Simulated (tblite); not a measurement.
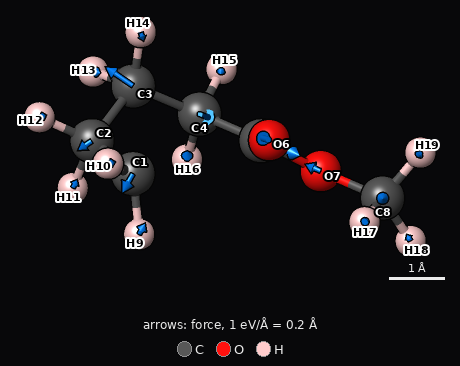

Starting geometry of C$_{6}$H$_{11}$O$_{2}$ (multiplicity 2) with the computed forces as blue arrows. The picture is a ball-and-stick view, seen from a free direction.

Level of theory: GFN2-xTB geometry optimisation, gas phase in tblite 0.8.0. 

> What follows when this structure is relaxed?

It isn't relaxed: the largest force vector, on a C atom, is 5.69 eV/Å. The final displacements have little in common with the starting forces (cosine between the two patterns 0.12). The atom that moves furthest after the best rigid fit is an H atom (1.43 Å). By element the largest moves are H 1.43 Å, O 1.11 Å, C 0.75 Å. Some distances before and after: C–C 1.441 → 1.515 Å, C–O 1.418 → 1.350 Å, C–H 1.157 → 1.090 Å, C–C 1.459 → 1.526 Å. Among the angles between lasting bonds that change: C–C–H 109.4° → 121.0°, C–C–C 121.5° → 110.0°, H–C–H 100.5° → 109.2°. Among other motions, groups turn about C–C by about 50°, C–O by about 40°. After 286 geometry steps the energy has fallen by 29.4 kcal/mol.

The GFN2-xTB geometry optimisation behind this (19 atoms in its input) needed 1.9 s of wall time on one thread of Arm Neoverse V1, with a peak memory of 0.18 GiB. The host was shared, so the time is rough.
